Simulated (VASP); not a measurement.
# GdCd2 with PBEsol + U: from relaxation to properties, part 6 of 11

What structure does GdCd2 take at this level, and what are its properties? The start is a computed cell from the Materials Project.

VASP 6.6.1, plane waves and PAW; the level of theory is named at each step.

Still holding for the runs below: The magnetic order comes from the search above, where another run lay slightly lower; longer or canted patterns were not tried. The k-mesh is coarse for a metal.

So far, moment of the cell, from the last line of the log (μB): step 2 (magnetic order: ferromagnetic) 7.59; step 7 (relaxing cell and atoms (PBEsol + U)) 7.58. The relaxed cell has a = 4.916, c = 3.395 Å (conventional setting).

### 8. Second relaxation

Level of this step: PBEsol, DFT+U (Gd f 5 eV), spin-polarised from a ferromagnetic start; plane waves and PAW (Gd, Cd) (VASP).

The basis stayed that of the start cell while the cell moved. A rerun from the cell reached resets it; the error of the finite cutoff stays.

INCAR

```
SYSTEM = GdCd2
PREC = Accurate
ENCUT = 450
EDIFF = 1E-06
NELM = 150
ISMEAR = 1
SIGMA = 0.2
LREAL = .FALSE.
ALGO = Normal
GGA = PS
NBANDS = 33
ISPIN = 2
MAGMOM = 7.04 0.01 0.01
LDAU = .TRUE.
LDAUTYPE = 2
LDAUL = 3 -1
LDAUU = 5 0
LDAUJ = 0 0
LDAUPRINT = 1
LASPH = .TRUE.
LMAXMIX = 6
AMIX = 0.2
BMIX = 1E-04
AMIX_MAG = 0.8
BMIX_MAG = 1E-04
LORBIT = 11
LWAVE = .FALSE.
LCHARG = .FALSE.
KPAR = 8
IBRION = 2
NSW = 60
ISIF = 3
EDIFFG = -0.01
```

POSCAR

```
GdCd2
1.0
    4.9162546481      0.0000000000      0.0000000000
   -2.4581273241      4.2576014167      0.0000000000
    0.0000000000      0.0000000000      3.3953674499
Gd Cd
1 2
Direct
    0.0000000000      0.0000000000      0.0000000000
    0.6666666700      0.3333333300      0.5000000000
    0.3333333300      0.6666666700      0.5000000000
```

KPOINTS

```
Automatic mesh
0
Gamma
5 5 6
0 0 0
```

The projector-augmented-wave data sets are Gd and Cd (PBE family, release 64).

The run is started by

```
$ mpirun -np 8 vasp_std
```

Output:

```text
[... set-up lines as in an earlier step ...]
 entering main loop
       N       E                     dE             d eps       ncg     rms          rms(c)
DAV:   1     0.279561198779E+03    0.27956E+03   -0.15966E+04  3899   0.551E+03
DAV:   2     0.220645515344E+02   -0.25750E+03   -0.22976E+03  3665   0.530E+02
DAV:   3    -0.759412569655E+01   -0.29659E+02   -0.28986E+02  3779   0.129E+02
DAV:   4    -0.103969198418E+02   -0.28028E+01   -0.27772E+01  5068   0.299E+01
DAV:   5    -0.105020010979E+02   -0.10508E+00   -0.10477E+00  4477   0.656E+00    0.420E+01
DAV:   6    -0.149752019762E+02   -0.44732E+01   -0.34054E+00  3862   0.492E+01    0.299E+01
DAV:   7    -0.152271491940E+02   -0.25195E+00   -0.94835E-01  4272   0.154E+01    0.326E+01
DAV:   8    -0.152333643460E+02   -0.62152E-02   -0.57264E-02  3494   0.126E+00    0.341E+01
DAV:   9    -0.152143934796E+02    0.18971E-01   -0.13580E-02  4400   0.200E+00    0.320E+01
DAV:  10    -0.152055835065E+02    0.88100E-02   -0.32065E-02  4262   0.336E+00    0.270E+01
DAV:  11    -0.152107804225E+02   -0.51969E-02   -0.26862E-02  4159   0.144E+00    0.176E+01
DAV:  12    -0.152129536623E+02   -0.21732E-02   -0.12768E-02  3977   0.427E+00    0.695E+00
DAV:  13    -0.152137163801E+02   -0.76272E-03   -0.46353E-03  4551   0.176E+00    0.875E-01
DAV:  14    -0.152136280332E+02    0.88347E-04   -0.11162E-03  4055   0.745E-01    0.378E-01
DAV:  15    -0.152136107063E+02    0.17327E-04   -0.19629E-04  4480   0.299E-01    0.167E-01
DAV:  16    -0.152136148403E+02   -0.41340E-05   -0.43769E-05  4886   0.869E-02    0.990E-02
DAV:  17    -0.152136168520E+02   -0.20116E-05   -0.11441E-05  4384   0.256E-02    0.442E-02
DAV:  18    -0.152136176406E+02   -0.78869E-06   -0.11398E-06  2153   0.216E-02
   1 F= -.15213618E+02 E0= -.15211702E+02  d E =-.152136E+02  mag=     7.5795
 curvature:   0.00 expect dE= 0.000E+00 dE for cont linesearch  0.000E+00
 trial: gam= 0.00000 g(F)=  0.508E-43 g(S)=  0.668E-04 ort = 0.000E+00 (trialstep = 0.100E+01)
 search vector abs. value=  0.668E-04
 bond charge predicted
       N       E                     dE             d eps       ncg     rms          rms(c)
DAV:   1    -0.152149667831E+02   -0.13499E-02   -0.21502E-02  4019   0.320E+00    0.181E+00
DAV:   2    -0.152142173268E+02    0.74946E-03   -0.29238E-03  4293   0.660E-01    0.718E-01
DAV:   3    -0.152138111753E+02    0.40615E-03   -0.53149E-04  3898   0.486E-01    0.425E-01
DAV:   4    -0.152137149981E+02    0.96177E-04   -0.19399E-04  4825   0.238E-01    0.273E-01
DAV:   5    -0.152136999507E+02    0.15047E-04   -0.17387E-05  4410   0.465E-02    0.175E-01
DAV:   6    -0.152136658668E+02    0.34084E-04   -0.34280E-05  4730   0.123E-01    0.173E-01
DAV:   7    -0.152136556506E+02    0.10216E-04   -0.32672E-05  4828   0.104E-01    0.411E-02
DAV:   8    -0.152136565367E+02   -0.88610E-06   -0.70947E-06  4143   0.300E-02
   2 F= -.15213657E+02 E0= -.15211751E+02  d E =-.388961E-04  mag=     7.5745
[...]
3 F= -.15213658E+02 E0= -.15211756E+02  d E =-.408221E-04  mag=     7.5728
[...]
4 F= -.15213690E+02 E0= -.15211800E+02  d E =-.310914E-04  mag=     7.5687
 ZBRENT: can't locate minimum, use default step
 trial-energy change:   -0.000031  1 .order   -0.000038   -0.000037   -0.000039
 step:   2.0655(harm=  2.0655)  dis= 0.00000  next Energy=   -15.213824 (dE=-0.165E-03)
 bond charge predicted
       N       E                     dE             d eps       ncg     rms          rms(c)
DAV:   1    -0.152156991861E+02   -0.20092E-02   -0.59033E-02  3334   0.764E+00    0.796E-01
DAV:   2    -0.152150322651E+02    0.66692E-03   -0.54449E-03  3828   0.843E-01    0.553E-01
DAV:   3    -0.152144828662E+02    0.54940E-03   -0.33068E-04  4561   0.386E-01    0.307E-01
DAV:   4    -0.152141379914E+02    0.34487E-03   -0.11859E-04  4592   0.320E-01    0.195E-01
DAV:   5    -0.152138650890E+02    0.27290E-03   -0.11219E-04  4471   0.378E-01    0.136E-01
DAV:   6    -0.152137766706E+02    0.88418E-04   -0.74970E-05  4764   0.219E-01    0.113E-01
DAV:   7    -0.152137436473E+02    0.33023E-04   -0.23490E-05  4580   0.157E-01    0.607E-02
DAV:   8    -0.152137361811E+02    0.74662E-05   -0.14341E-05  4746   0.101E-01    0.391E-02
DAV:   9    -0.152137360127E+02    0.16843E-06   -0.21538E-06  2964   0.330E-02
   5 F= -.15213736E+02 E0= -.15211913E+02  d E =-.775500E-04  mag=     7.5572
 curvature:  -3.09 expect dE=-0.548E-04 dE for cont linesearch -0.170E-04
 trial: gam=-0.23658 g(F)=  0.291E-43 g(S)=  0.178E-04 ort = 0.278E-04 (trialstep = 0.826E+00)
 search vector abs. value=  0.125E-04
 reached required accuracy - stopping structural energy minimisation
```

Run time: 82 s. Hardware: 8 MPI ranks of Intel Xeon Platinum 8259CL at 2.50GHz (Skylake/Cascade Lake), shared host; peak memory 2.2 GiB; 11 min of CPU time.

From OUTCAR (step 8):

```text
   ENCUT  =  450.0 eV  33.07 Ry    5.75 a.u.   8.50  8.50  5.87*2*pi/ulx,y,z

   NELECT =      42.0000    total number of electrons

atom =   1  type =  1  l = 3

 onsite density matrix

spin component  1

  0.9896  0.0000 -0.0000  0.0000  0.0000 -0.0000  0.0000
  0.0000  0.9900  0.0000  0.0000 -0.0000 -0.0000  0.0000
 -0.0000  0.0000  0.9898 -0.0000 -0.0000  0.0000 -0.0000
  0.0000  0.0000 -0.0000  0.9891  0.0000 -0.0000  0.0000
  0.0000 -0.0000 -0.0000  0.0000  0.9898  0.0000 -0.0000
 -0.0000 -0.0000  0.0000 -0.0000  0.0000  0.9900  0.0000
  0.0000  0.0000 -0.0000  0.0000 -0.0000  0.0000  0.9903

spin component  2

  0.0013 -0.0000 -0.0000  0.0000  0.0000 -0.0000  0.0000
 -0.0000  0.0036  0.0000  0.0000  0.0000  0.0000  0.0000
 -0.0000  0.0000  0.0023 -0.0000 -0.0000 -0.0000 -0.0000
  0.0000  0.0000 -0.0000  0.0014  0.0000 -0.0000 -0.0000
  0.0000  0.0000 -0.0000  0.0000  0.0023  0.0000 -0.0000
 -0.0000  0.0000 -0.0000 -0.0000  0.0000  0.0036 -0.0000
  0.0000  0.0000 -0.0000 -0.0000 -0.0000 -0.0000  0.0026

 occupancies and eigenvectors

  o =  0.0013  v =  0.0000  0.0000  0.0000  0.0000  0.0000  0.0000  0.0000  1.0000  0.0000  0.0000 -0.0000 -0.0000  0.0000 -0.0000      0.0000  0.0000  0.0000  0.0000  0.0000  0.0000  0.0000  0.0000  0.0000  0.0000  0.0000  0.0000  0.0000  0.0000
  o =  0.0014  v =  0.0000  0.0000  0.0000  0.0000  0.0000  0.0000  0.0000  0.0000 -0.0000  0.0000  1.0000  0.0000  0.0000 -0.0000      0.0000  0.0000  0.0000  0.0000  0.0000  0.0000  0.0000  0.0000  0.0000  0.0000  0.0000  0.0000  0.0000  0.0000
  o =  0.0023  v =  0.0000  0.0000  0.0000  0.0000  0.0000  0.0000  0.0000 -0.0000  0.0000 -0.8552  0.0000 -0.5183  0.0000 -0.0000      0.0000  0.0000  0.0000  0.0000  0.0000  0.0000  0.0000  0.0000  0.0000  0.0000  0.0000  0.0000  0.0000  0.0000
  o =  0.0023  v =  0.0000  0.0000  0.0000  0.0000  0.0000  0.0000  0.0000  0.0000  0.0000 -0.5183  0.0000  0.8552 -0.0000 -0.0000      0.0000  0.0000  0.0000  0.0000  0.0000  0.0000  0.0000  0.0000  0.0000  0.0000  0.0000  0.0000  0.0000  0.0000
  o =  0.0026  v =  0.0000  0.0000  0.0000  0.0000  0.0000  0.0000  0.0000  0.0000  0.0000 -0.0000  0.0000 -0.0000  0.0000  1.0000      0.0000  0.0000  0.0000  0.0000  0.0000  0.0000  0.0000  0.0000  0.0000  0.0000  0.0000  0.0000  0.0000  0.0000
  o =  0.0036  v =  0.0000  0.0000  0.0000  0.0000  0.0000  0.0000  0.0000  0.0000 -0.9994 -0.0000 -0.0000  0.0000  0.0332  0.0000      0.0000  0.0000  0.0000  0.0000  0.0000  0.0000  0.0000  0.0000  0.0000  0.0000  0.0000  0.0000  0.0000  0.0000
  o =  0.0036  v =  0.0000  0.0000  0.0000  0.0000  0.0000  0.0000  0.0000 -0.0000  0.0332  0.0000 -0.0000  0.0000  0.9994 -0.0000      0.0000  0.0000  0.0000  0.0000  0.0000  0.0000  0.0000  0.0000  0.0000  0.0000  0.0000  0.0000  0.0000  0.0000
  o =  0.9891  v = -0.0000 -0.0000  0.0000  1.0000  0.0000  0.0000 -0.0000  0.0000  0.0000  0.0000  0.0000  0.0000  0.0000  0.0000      0.0000  0.0000  0.0000  0.0000  0.0000  0.0000  0.0000  0.0000  0.0000  0.0000  0.0000  0.0000  0.0000  0.0000
  o =  0.9896  v =  1.0000 -0.0000  0.0000  0.0000 -0.0000  0.0000 -0.0000  0.0000  0.0000  0.0000  0.0000  0.0000  0.0000  0.0000      0.0000  0.0000  0.0000  0.0000  0.0000  0.0000  0.0000  0.0000  0.0000  0.0000  0.0000  0.0000  0.0000  0.0000
  o =  0.9898  v = -0.0000 -0.0000 -0.8624  0.0000 -0.5062  0.0000 -0.0000  0.0000  0.0000  0.0000  0.0000  0.0000  0.0000  0.0000      0.0000  0.0000  0.0000  0.0000  0.0000  0.0000  0.0000  0.0000  0.0000  0.0000  0.0000  0.0000  0.0000  0.0000
  o =  0.9898  v = -0.0000 -0.0000  0.5062 -0.0000 -0.8624 -0.0000  0.0000  0.0000  0.0000  0.0000  0.0000  0.0000  0.0000  0.0000      0.0000  0.0000  0.0000  0.0000  0.0000  0.0000  0.0000  0.0000  0.0000  0.0000  0.0000  0.0000  0.0000  0.0000
  o =  0.9900  v =  0.0000 -0.0346 -0.0000  0.0000 -0.0000 -0.9994 -0.0000  0.0000  0.0000  0.0000  0.0000  0.0000  0.0000  0.0000      0.0000  0.0000  0.0000  0.0000  0.0000  0.0000  0.0000  0.0000  0.0000  0.0000  0.0000  0.0000  0.0000  0.0000
  o =  0.9900  v =  0.0000  0.9994  0.0000  0.0000 -0.0000 -0.0346  0.0000  0.0000  0.0000  0.0000  0.0000  0.0000  0.0000  0.0000      0.0000  0.0000  0.0000  0.0000  0.0000  0.0000  0.0000  0.0000  0.0000  0.0000  0.0000  0.0000  0.0000  0.0000
  o =  0.9903  v =  0.0000 -0.0000 -0.0000  0.0000 -0.0000  0.0000  1.0000  0.0000  0.0000  0.0000  0.0000  0.0000  0.0000  0.0000      0.0000  0.0000  0.0000  0.0000  0.0000  0.0000  0.0000  0.0000  0.0000  0.0000  0.0000  0.0000  0.0000  0.0000

 E-fermi :   3.0348

 spin component 1
 k-point     1 :       0.0000    0.0000    0.0000
  band No.  band energies     occupation
    ...
     21      -4.5482      1.00000
     22      -4.5482      1.00000
     23       1.7835      1.00000
     24       1.7835      1.00000
     25       2.1985      1.00000
     26       4.3265     -0.00000
     27       6.6656     -0.00000
     28       6.6656     -0.00000
     29       6.8986     -0.00000
     30       6.8986     -0.00000
    ...

 k-point     2 :       0.2000    0.0000    0.0000
  band No.  band energies     occupation
    ...
     21      -4.5382      1.00000
     22      -4.2439      1.00000
     23       0.5733      1.00000
     24       1.9811      1.00000
     25       2.1202      1.00000
     26       5.4542     -0.00000
     27       6.0596     -0.00000
     28       6.0774     -0.00000
     29       6.2096     -0.00000
     30       6.6739     -0.00000
    ...

  Total        0.0233479      0.0233479     -0.0037527     -0.0000000      0.0000000      0.0000000
  in kB        0.5278185      0.5278185     -0.0848358     -0.0000000      0.0000000      0.0000000
  external PRESSURE =       0.3236004 kB  Pullay stress =       0.0000000 kB

 POSITION                                       TOTAL-FORCE (eV/Angst)
 -----------------------------------------------------------------------------------
     -2.45984      4.26057      3.38119        -0.000000     -0.000000      0.000000
      2.45984      1.42019      1.69059        -0.000000      0.000000     -0.000000
     -0.00000      2.84038      1.69059         0.000000     -0.000000      0.000000
 -----------------------------------------------------------------------------------
    total drift:                               -0.000000      0.000000      0.000000

  FREE ENERGIE OF THE ION-ELECTRON SYSTEM (eV)
  ---------------------------------------------------
  free  energy   TOTEN  =       -15.2137360127 eV

  energy  without entropy=      -15.2082677219  energy(sigma->0) =      -15.21191325

 magnetization (x)
# of ion       s       p       d       f       tot
--------------------------------------------------
    1        0.005  -0.064   0.188   6.906   7.035
    2       -0.012   0.011   0.006   0.000   0.004
    3       -0.012   0.011   0.006   0.000   0.004
--------------------------------------------------
tot         -0.019  -0.043   0.199   6.906   7.043

[... 4 parts as in an earlier step ...]

[... 18 further parts left out ...]
```

Relaxation path:

```
step  energy less that of the first step (eV)  largest force (eV/Å)  pressure (GPa)  volume (Å³)
   1                                   0.0000                0.0000           -0.07        71.07
   2                                   0.0000                0.0000            0.02        70.97
   3                                   0.0000                0.0000            0.05        70.92
   4                                  -0.0001                0.0000            0.05        70.91
   5                                  -0.0001                0.0000            0.03        70.87
```

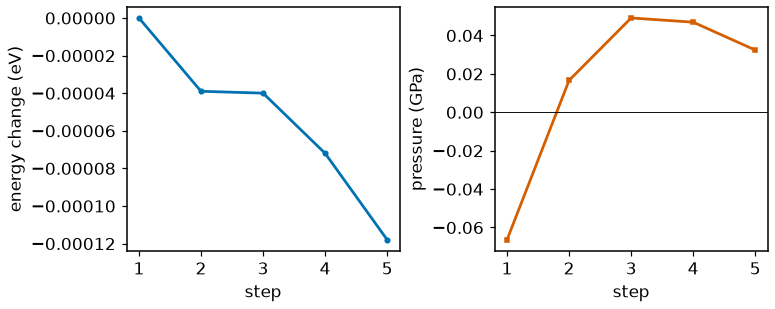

Energy and pressure along the relaxation.

```csv
"conventional cell, symmetrised",before,after,change
a (Å),4.916,4.920,+0.1 %
b (Å),4.916,4.920,+0.1 %
c (Å),3.395,3.381,-0.4 %
volume (Å³/atom),23.69,23.62,-0.3 %
```

Final coordinates:

```
Gd Cd
1.0
     4.91969    0.00000    0.00000
    -2.45984    4.26057    0.00000
     0.00000    0.00000    3.38119
Gd Cd
1 2
Cartesian
  0.0000 0.0000 0.0000
  2.4598 1.4202 1.6906
  0.0000 2.8404 1.6906
```

Numbers from this step:

- free energy (TOTEN): -15.21 eV
- energy at zero smearing: -15.21 eV
- Fermi energy: 3.035 eV
- pressure: 0.03236 GPa
- moment of the cell, from the last line of the log: 7.557 μB
- SCF cycles over all ionic steps: 51

It ends with forces that vanish by symmetry and a pressure of 0.03 GPa.

[end of part 6 of 11]

[Lines on the potential files, build, host, timing and source positions are cut from VASP's logs without a mark.]

[Logs are printed without paths, hosts, clocks, repeated set-up lines and the standing remarks that a program may print on its own settings, such as how far it seeks lower states.]

[Hosts, paths, dates, database ids (printed as entryN), source tags and the programs' standing remarks are cut or masked in the printed files.]

[A measured line is paired with the nearest computed mode of its activity, which favours agreement.]

[In band tables of VASP the shares of atoms and orbitals are scaled to a sum of 1 inside the atoms' spheres.]
